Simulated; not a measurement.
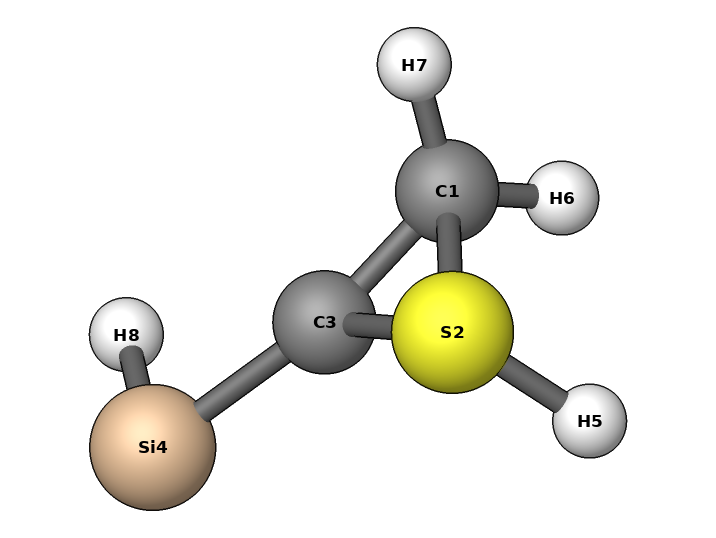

The questions are on Mulliken charges. The computed structure is the end point of a PBE0-D4/def2-TZVP optimisation. No frequency run is at hand to confirm it as a minimum. Level of theory: RKS PBE0-D4/def2-TZVP.

Q: Which atom carries the highest charge (most positive or least negative)?

A: H5, H7 (0.16 e).

Q: And the lowest?

A: C3 (−0.29 e).

List the Mulliken charges.

```tsv
atom	value (e)
C1	−0.13
S2	0.08
C3	−0.29
Si4	−0.07
H5	0.16
H6	0.15
H7	0.16
H8	−0.06
```

Mulliken values depend strongly on the basis set and can even reverse the polarity of a bond.

The PBE0-D4/def2-TZVP run behind this (8 atoms in its input) took 55 s of wall time on 2 threads of Arm Neoverse V1. The host was shared, so the time is rough. The program was a development build.
